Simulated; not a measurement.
**C8H15N: relaxing the atoms and harmonic vibrations**

The task, for C8H15N: 3 runs in a chain (relaxing the atoms and harmonic vibrations).

Computed with an electronic-structure code (DFT PBE+D3(BJ), Gaussian basis def2-SVP, and further levels as typed in the inputs, unless a step's input says otherwise).

**1. The system as given**

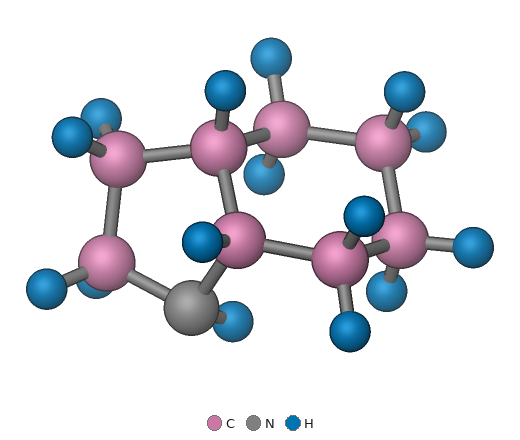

Start, viewed from a chosen angle; carbon pink, nitrogen grey, hydrogen blue.

As a file:

```xyz
24

C     2.0378    0.1729   -0.4530
C     1.7556   -1.1752    0.2011
C     0.7662   -1.0361    1.3552
C    -0.5170   -0.2913    0.9847
N    -1.4228   -1.0684    0.1222
C    -2.3213   -0.0875   -0.5059
C    -1.6652    1.2828   -0.3622
C    -0.2738    0.9897    0.1875
C     0.7509    0.8240   -0.9458
H     2.7268    0.0366   -1.2942
H     2.5355    0.8359    0.2652
H     2.6925   -1.6049    0.5739
H     1.3645   -1.8748   -0.5470
H     1.2598   -0.4873    2.1681
H     0.5267   -2.0286    1.7556
H    -1.0593   -0.0571    1.9107
H    -0.8811   -1.5272   -0.6099
H    -2.4766   -0.3426   -1.5596
H    -3.2995   -0.1011   -0.0137
H    -2.2285    1.8811    0.3645
H    -1.6445    1.8354   -1.3070
H     0.0588    1.7987    0.8491
H     0.9785    1.8061   -1.3774
H     0.3360    0.2190   -1.7621
```

**2. Relaxing the atoms: C8H15N**

The input, input.yaml:

```yaml
relax:
  f_tol: 0.01
  max_steps: 200
crystal:
  periodic: [false, false, false]
  atoms:
    - { symbol: C, position_ang: [2.037841, 0.172873, -0.453022] }
    - { symbol: C, position_ang: [1.755624, -1.175231, 0.201066] }
    - { symbol: C, position_ang: [0.766219, -1.036057, 1.35518] }
    - { symbol: C, position_ang: [-0.517042, -0.291252, 0.984728] }
    - { symbol: "N", position_ang: [-1.422778, -1.068425, 0.122191] }
    - { symbol: C, position_ang: [-2.321304, -0.087519, -0.505892] }
    - { symbol: C, position_ang: [-1.665169, 1.282846, -0.362249] }
    - { symbol: C, position_ang: [-0.273812, 0.989728, 0.1875] }
    - { symbol: C, position_ang: [0.750913, 0.823967, -0.945772] }
    - { symbol: H, position_ang: [2.726829, 0.036598, -1.294171] }
    - { symbol: H, position_ang: [2.535483, 0.835853, 0.265171] }
    - { symbol: H, position_ang: [2.692476, -1.604893, 0.573931] }
    - { symbol: H, position_ang: [1.364518, -1.87483, -0.547001] }
    - { symbol: H, position_ang: [1.259784, -0.487275, 2.168053] }
    - { symbol: H, position_ang: [0.526673, -2.028635, 1.755559] }
    - { symbol: H, position_ang: [-1.059335, -0.057084, 1.910721] }
    - { symbol: H, position_ang: [-0.881092, -1.527247, -0.609908] }
    - { symbol: H, position_ang: [-2.476614, -0.342636, -1.559585] }
    - { symbol: H, position_ang: [-3.299482, -0.10105, -0.013709] }
    - { symbol: H, position_ang: [-2.228503, 1.881086, 0.364505] }
    - { symbol: H, position_ang: [-1.64455, 1.835434, -1.306978] }
    - { symbol: H, position_ang: [0.058848, 1.798662, 0.849131] }
    - { symbol: H, position_ang: [0.978456, 1.806127, -1.377376] }
    - { symbol: H, position_ang: [0.336016, 0.21896, -1.762075] }
basis:
  gaussian: { orbitals: def2-SVP }
hamiltonian:
  xc: pbe
  dispersion: d3bj
```

Launch:

```console
dft run input.yaml --threads 2 --pin off --max-ram 6144MiB --backend cpu --events-out ev --progress --plain --runs-dir out
```

Log:

```text
Warning: RAYON_NUM_THREADS=2 ignored (pool sized by the plan → 2); use --threads N
The last accepted step is kept in <dir> (removed where the run ends without a failure and the disk answers)
Engine: dft, x86_64-unknown-linux-gnu
Functional definition: PBE
  parameter kappa = 0.804
  parameter beta = 0.06672455060314922
  exchange = pbe_x(kappa = kappa, mu = beta*pi^2/3)
  correlation = pbe_c(beta = beta)
2306 factors; their error is unknown
mean field evaluation 1: about -9989.8863 eV, gradient 8.8e1 eV
mean field evaluation 2: about -9951.0092 eV, gradient 1.5e2 eV
mean field evaluation 4: about -10010.0983 eV, gradient 8.7e0 eV
mean field evaluation 8: about -10010.2551 eV, gradient 2.7e-1 eV
mean field evaluation 16: about -10010.1202 eV, gradient 4.5e-3 eV
mean field -10010.12023400 eV, -367.8651334965 hartree, gradient 3.9e-5 eV, S^2 0.000000; 0 other end points of the search recorded, 0 dependent functions left out
the calculation of the forces begins
reference -10010.12027278 eV, -367.8651349215 hartree; 35, 35 occupied and 166, 166 virtual orbitals, 2306 factors
relax step   1: F+E_penalty+E_count = -10010.81660723 eV  Δ(F+E_penalty+E_count) = +0.000e0 eV  max|allowed force component| = 6.910e-1 eV/Å  Δτ_max = 0.0000 Å  (30 SCF iters, accepted)
these checks for a lower state are left out or cut short: starts, cluster_reference, orbital_swaps, neighbouring_geometries, increment
2306 factors; their error is unknown
mean field -10010.23501000 eV, -367.8693514366 hartree, gradient 1.1e-5 eV, S^2 0.000000; 0 other end points of the search recorded, 0 dependent functions left out
the calculation of the forces begins
reference -10010.23504909 eV, -367.8693528732 hartree; 35, 35 occupied and 166, 166 virtual orbitals, 2306 factors
relax step   2: F+E_penalty+E_count = -10010.92639741 eV  Δ(F+E_penalty+E_count) = -1.098e-1 eV  max|allowed force component| = 3.384e-1 eV/Å  Δτ_max = 0.0470 Å  (30 SCF iters, accepted)
these checks for a lower state are left out or cut short: starts, cluster_reference, orbital_swaps, neighbouring_geometries, increment
2306 factors; their error is unknown
mean field evaluation 32: about -10010.2484 eV, gradient 4.2e-3 eV
mean field -10010.24838864 eV, -367.8698430926 hartree, gradient 1.1e-5 eV, S^2 0.000000; 0 other end points of the search recorded, 0 dependent functions left out
the calculation of the forces begins
reference -10010.24842784 eV, -367.8698445332 hartree; 35, 35 occupied and 166, 166 virtual orbitals, 2306 factors
relax step   3: F+E_penalty+E_count = -10010.93850325 eV  Δ(F+E_penalty+E_count) = -1.211e-2 eV  max|allowed force component| = 9.850e-2 eV/Å  Δτ_max = 0.0282 Å  (30 SCF iters, accepted)
these checks for a lower state are left out or cut short: starts, cluster_reference, orbital_swaps, neighbouring_geometries, increment
2306 factors; their error is unknown
mean field -10010.24899537 eV, -367.8698653896 hartree, gradient 1.1e-5 eV, S^2 0.000000; 0 other end points of the search recorded, 0 dependent functions left out
the calculation of the forces begins
reference -10010.24903457 eV, -367.8698668298 hartree; 35, 35 occupied and 166, 166 virtual orbitals, 2306 factors
relax step   4: F+E_penalty+E_count = -10010.93921627 eV  Δ(F+E_penalty+E_count) = -7.130e-4 eV  max|allowed force component| = 5.067e-2 eV/Å  Δτ_max = 0.0077 Å  (31 SCF iters, accepted)
these checks for a lower state are left out or cut short: starts, cluster_reference, orbital_swaps, neighbouring_geometries, increment
2306 factors; their error is unknown
mean field -10010.24905668 eV, -367.8698676424 hartree, gradient 1.1e-5 eV, S^2 0.000000; 0 other end points of the search recorded, 0 dependent functions left out
the calculation of the forces begins
reference -10010.24909586 eV, -367.8698690824 hartree; 35, 35 occupied and 166, 166 virtual orbitals, 2306 factors
relax step   5: F+E_penalty+E_count = -10010.93940056 eV  Δ(F+E_penalty+E_count) = -1.843e-4 eV  max|allowed force component| = 1.788e-2 eV/Å  Δτ_max = 0.0057 Å  (31 SCF iters, accepted)
these checks for a lower state are left out or cut short: starts, cluster_reference, orbital_swaps, neighbouring_geometries, increment
2306 factors; their error is unknown
mean field -10010.24931796 eV, -367.8698772443 hartree, gradient 1.1e-5 eV, S^2 0.000000; 0 other end points of the search recorded, 0 dependent functions left out
the calculation of the forces begins
reference -10010.24935715 eV, -367.8698786844 hartree; 35, 35 occupied and 166, 166 virtual orbitals, 2306 factors
relax step   6: F+E_penalty+E_count = -10010.93946628 eV  Δ(F+E_penalty+E_count) = -6.572e-5 eV  max|allowed force component| = 1.793e-2 eV/Å  Δτ_max = 0.0127 Å  (30 SCF iters, accepted)
these checks for a lower state are left out or cut short: starts, cluster_reference, orbital_swaps, neighbouring_geometries, increment
2306 factors; their error is unknown
mean field -10010.24971740 eV, -367.8698919233 hartree, gradient 1.1e-5 eV, S^2 0.000000; 0 other end points of the search recorded, 0 dependent functions left out
the calculation of the forces begins
reference -10010.24975658 eV, -367.8698933634 hartree; 35, 35 occupied and 166, 166 virtual orbitals, 2306 factors
relax step   7: F+E_penalty+E_count = -10010.93961864 eV  Δ(F+E_penalty+E_count) = -1.524e-4 eV  max|allowed force component| = 1.278e-2 eV/Å  Δτ_max = 0.0292 Å  (30 SCF iters, accepted)
these checks for a lower state are left out or cut short: starts, cluster_reference, orbital_swaps, neighbouring_geometries, increment
2306 factors; their error is unknown
mean field evaluation 64: about -10010.3976 eV, gradient 8.6e-3 eV
mean field -10010.25018460 eV, -367.8699090926 hartree, gradient 1.1e-5 eV, S^2 0.000000; 0 other end points of the search recorded, 0 dependent functions left out
the calculation of the forces begins
reference -10010.25022378 eV, -367.8699105327 hartree; 35, 35 occupied and 166, 166 virtual orbitals, 2306 factors
relax step   8: F+E_penalty+E_count = -10010.93972302 eV  Δ(F+E_penalty+E_count) = -1.044e-4 eV  max|allowed force component| = 1.863e-2 eV/Å  Δτ_max = 0.0436 Å  (29 SCF iters, accepted)
these checks for a lower state are left out or cut short: starts, cluster_reference, orbital_swaps, neighbouring_geometries, increment
2306 factors; their error is unknown
mean field -10010.25016725 eV, -367.8699084552 hartree, gradient 1.1e-5 eV, S^2 0.000000; 0 other end points of the search recorded, 0 dependent functions left out
the calculation of the forces begins
reference -10010.25020644 eV, -367.8699098953 hartree; 35, 35 occupied and 166, 166 virtual orbitals, 2306 factors
relax step   9: F+E_penalty+E_count = -10010.93976738 eV  Δ(F+E_penalty+E_count) = -4.436e-5 eV  max|allowed force component| = 1.429e-2 eV/Å  Δτ_max = 0.0035 Å  (31 SCF iters, accepted)
these checks for a lower state are left out or cut short: starts, cluster_reference, orbital_swaps, neighbouring_geometries, increment
2306 factors; their error is unknown
mean field -10010.25015570 eV, -367.8699080307 hartree, gradient 1.1e-5 eV, S^2 0.000000; 0 other end points of the search recorded, 0 dependent functions left out
the calculation of the forces begins
reference -10010.25019489 eV, -367.8699094709 hartree; 35, 35 occupied and 166, 166 virtual orbitals, 2306 factors
relax step  10: F+E_penalty+E_count = -10010.93979701 eV  Δ(F+E_penalty+E_count) = -2.963e-5 eV  max|allowed force component| = 3.602e-3 eV/Å  Δτ_max = 0.0073 Å  (30 SCF iters, accepted)
2306 factors; their error is unknown
mean field evaluation 96: about -10010.3967 eV, gradient 6.9e-1 eV
mean field -10010.25015570 eV, -367.8699080307 hartree, gradient 1.1e-5 eV, S^2 0.000000; 1 other end points of the search recorded, 0 dependent functions left out
the calculation of the forces begins
reference -10010.25019489 eV, -367.8699094709 hartree; 35, 35 occupied and 166, 166 virtual orbitals, 2306 factors
Total energy: -10010.93983620 eV, -367.8952533214 hartree
Atom 0 at     2.063049     0.182027    -0.437763 Å, force    -0.001403    -0.000723    -0.000360 eV/Å
Atom 1 at     1.772010    -1.183974     0.196056 Å, force     0.001059    -0.000201     0.001244 eV/Å
Atom 2 at     0.768307    -1.054265     1.350298 Å, force     0.000005    -0.000189     0.000169 eV/Å
Atom 3 at    -0.507200    -0.302250     0.960619 Å, force    -0.000553    -0.003563     0.001053 eV/Å
Atom 4 at    -1.415783    -1.085446     0.111198 Å, force     0.002131    -0.000632    -0.000687 eV/Å
Atom 5 at    -2.341624    -0.108045    -0.486211 Å, force    -0.003602    -0.002861    -0.000878 eV/Å
Atom 6 at    -1.679840     1.307902    -0.375748 Å, force     0.001395     0.003226    -0.001699 eV/Å
Atom 7 at    -0.270533     1.022364     0.179269 Å, force    -0.000698    -0.001222    -0.000678 eV/Å
Atom 8 at     0.770571     0.834269    -0.939819 Å, force    -0.000837     0.002003    -0.000136 eV/Å
Atom 9 at     2.793892     0.080381    -1.267344 Å, force    -0.000167     0.000189     0.000122 eV/Å
Atom 10 at     2.540737     0.842980     0.320929 Å, force    -0.000475    -0.000069     0.000003 eV/Å
Atom 11 at     2.707491    -1.656006     0.562409 Å, force     0.000031    -0.000704     0.000274 eV/Å
Atom 12 at     1.376081    -1.871458    -0.586038 Å, force     0.000197    -0.000034     0.000059 eV/Å
Atom 13 at     1.253723    -0.498837     2.181650 Å, force     0.000663    -0.000053    -0.000003 eV/Å
Atom 14 at     0.492058    -2.050876     1.753678 Å, force     0.000401     0.000021    -0.000012 eV/Å
Atom 15 at    -1.063928    -0.051482     1.894223 Å, force     0.000140     0.000249     0.000288 eV/Å
Atom 16 at    -0.864452    -1.527099    -0.634008 Å, force    -0.000275     0.001638     0.002009 eV/Å
Atom 17 at    -2.579474    -0.391944    -1.531395 Å, force     0.000295     0.000452     0.000272 eV/Å
Atom 18 at    -3.306124    -0.116059     0.067545 Å, force     0.001041     0.001127     0.000116 eV/Å
Atom 19 at    -2.252982     1.948148     0.324838 Å, force     0.000248    -0.000138     0.000436 eV/Å
Atom 20 at    -1.644320     1.843400    -1.346522 Å, force    -0.000549     0.000818    -0.000440 eV/Å
Atom 21 at     0.077094     1.827852     0.861922 Å, force     0.000103     0.000019    -0.000124 eV/Å
Atom 22 at     0.976856     1.814386    -1.419301 Å, force    -0.000037     0.000428    -0.000664 eV/Å
Atom 23 at     0.334391     0.194033    -1.740488 Å, force     0.000887     0.000220    -0.000364 eV/Å
Dipole moment:     0.167799     0.127515    -0.124358 e Å
```

Wall time 99 s (2 threads of Intel Xeon Platinum 8259CL at 2.50GHz (Skylake/Cascade Lake), shared host); peak memory 0.36 GiB.

Step by step:

| step | E - E(step 1) (eV) | largest force component (eV/Å) |
| --- | --- | --- |
| 1 | 0.0000 | 0.6910 |
| 2 | -0.1098 | 0.3384 |
| 3 | -0.1219 | 0.0985 |
| 4 | -0.1226 | 0.0507 |
| 5 | -0.1228 | 0.0179 |
| 6 | -0.1229 | 0.0179 |
| 7 | -0.1230 | 0.0128 |
| 8 | -0.1231 | 0.0186 |
| 9 | -0.1232 | 0.0143 |
| 10 | -0.1232 | 0.0036 |

Step 1 is the start.

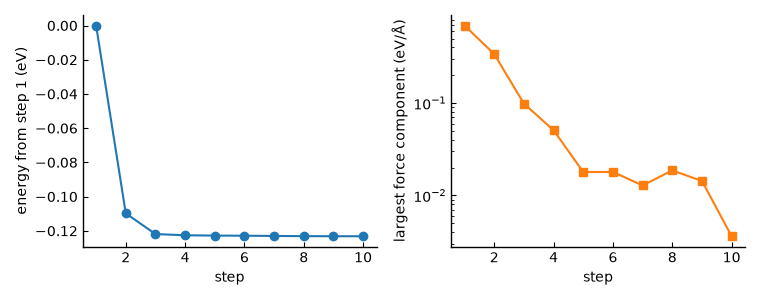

Energy and largest force along the relaxation.

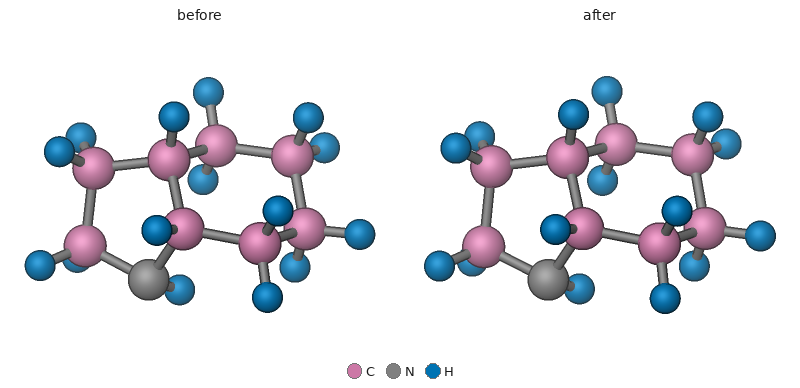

Before and after, at one scale.

Before: Bond lengths (14 of 25 bonds, heavy atoms first): C1–C2 1.525 Å, C2–C3 1.527 Å, C3–C4 1.529 Å, C4–N5 1.473 Å, N5–C6 1.471 Å, C6–C7 1.526 Å, C4–C8 1.528 Å, C7–C8 1.524 Å, C1–C9 1.524 Å, C8–C9 1.537 Å, C1–H10 1.096 Å, C1–H11 1.097 Å, C2–H12 1.096 Å, C2–H13 1.096 Å. Angles (14 of 51 angles, heavy atoms first): C1–C2–C3 111.3°, C2–C1–C9 111.1°, C2–C3–C4 113.9°, C3–C4–N5 113.6°, C3–C4–C8 113.6°, N5–C4–C8 103.6°, C4–N5–C6 105.9°, N5–C6–C7 107.2°, C6–C7–C8 104.7°, C4–C8–C7 101.8°, C4–C8–C9 113.6°, C7–C8–C9 111.3°, C1–C9–C8 111.8°, C1–C2–H12 109.5°.

After: Bond lengths (14 of 25 bonds, heavy atoms first): C1–C2 1.534 Å, C2–C3 1.535 Å, C3–C4 1.531 Å, C4–N5 1.470 Å, N5–C6 1.473 Å, C6–C7 1.567 Å, C4–C8 1.556 Å, C7–C8 1.541 Å, C1–C9 1.532 Å, C8–C9 1.540 Å, C1–H10 1.110 Å, C1–H11 1.114 Å, C2–H12 1.110 Å, C2–H13 1.114 Å. Angles (14 of 51 angles, heavy atoms first): C1–C2–C3 111.1°, C2–C1–C9 110.8°, C2–C3–C4 113.3°, C3–C4–N5 113.6°, C3–C4–C8 114.8°, N5–C4–C8 104.9°, C4–N5–C6 105.6°, N5–C6–C7 107.8°, C6–C7–C8 104.1°, C4–C8–C7 101.5°, C4–C8–C9 111.3°, C7–C8–C9 112.3°, C1–C9–C8 112.6°, C1–C2–H12 110.8°.

(Continued in part 2 of 2.)
